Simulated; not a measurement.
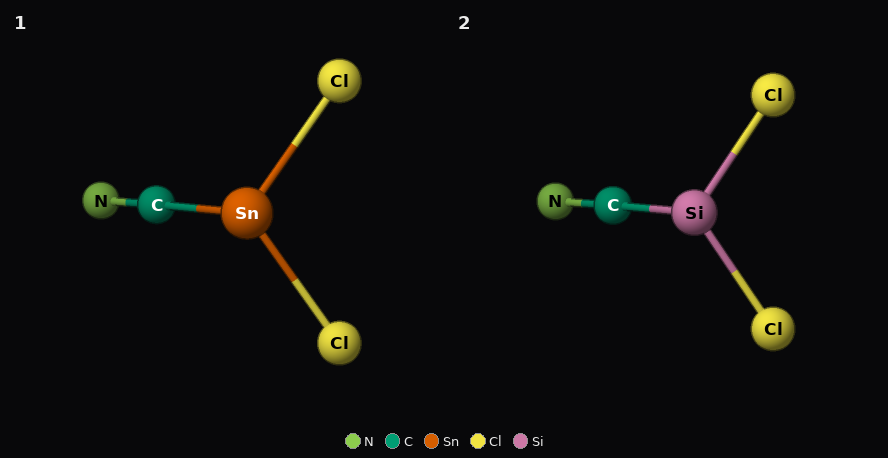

2 molecules with one skeleton, seen from the same side and at one scale. State: neutral, doublet. Computed geometries: PBE0-D4/def2-TZVP optimisations, one conformation each. Properties computed with an electronic-structure code. Elements past Kr carry core potentials.

One atom differs, called X below: Sn in panel 1, Si in panel 2. Their formulas are CCl2NSn (`N#[C][Sn]([Cl])[Cl]`), CCl2NSi (`N#C[Si](Cl)Cl`).

**In which is the length of X–C larger (PBE0-D4/def2-TZVP)?**

In panel 1 (X = Sn).

**In which is the harmonic zero-point energy higher (PBE0-D4/def2-TZVP)?**

In panel 2 (X = Si).

Give the values. With PBE0-D4/def2-TZVP: length of X–C (Å), mean length of X–Cl (Å), angle Cl–X–Cl (°), dipole moment (D), harmonic zero-point energy (kJ/mol).

| quantity | 1 (Sn) | 2 (Si) | 2 − 1 |
| --- | --- | --- | --- |
| length of X–C (Å) | 2.124 | 1.837 | −0.287 |
| mean length of X–Cl (Å) | 2.318 | 2.030 | −0.288 |
| angle Cl–X–Cl (°) | 108.9 | 112.0 | +3.1 |
| dipole moment (D) | 3.28 | 2.65 | −0.63 |
| harmonic zero-point energy (kJ/mol) | 25.3 | 31.2 | +5.9 |

Wall time of the runs with 5 atoms in the input: PBE0-D4/def2-TZVP relaxation (2 runs), 24 s to 2.9 min each; PBE0-D4/def2-TZVP vibrational analysis (2 runs), 63 s to 8.2 min each. They ran on 4 threads (processor not recorded). This isn't a like-for-like benchmark. The program was a development build.
